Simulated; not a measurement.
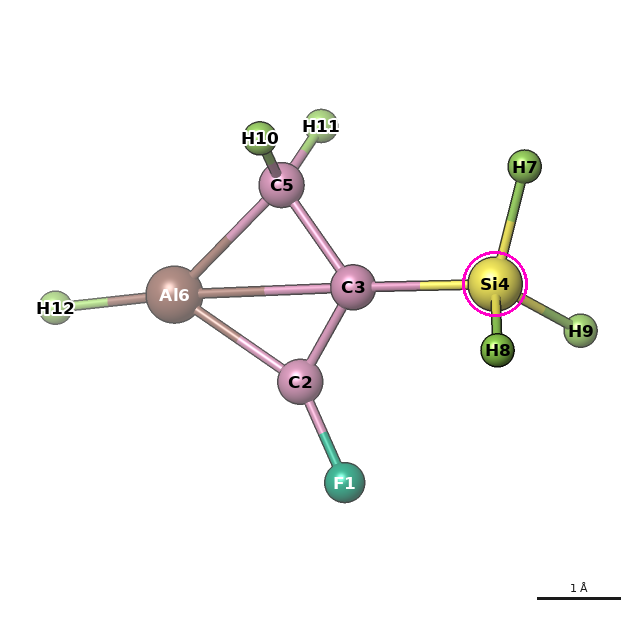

Orthographic view. Depth is shown by fading: the farther an atom, the more it takes the colour of the background. The geometry was computed by an optimisation with PBE-D4/def2-SVP. No frequency run is at hand to confirm it as a minimum.

Q: Name the neighbours of the circled atom.

A: The circled atom is Si4; it is bonded to C3, H7, H8, H9.

Q: Which atom is farthest from the viewer?

A: H12, 1.7 Å behind the mean position.

Q: Which atom is nearest the viewer?

A: H8, 2.1 Å in front of the mean position.

Q: What is the shortest path along bonds from the circled atom to H11?

A: Si4–C3–C5–H11, 3 bonds; through space the two are 3.36 Å apart.

The calculation behind this (12 atoms in its input) took 10 s on 4 threads of Arm Neoverse V2. The host was shared, and the program was a development build.
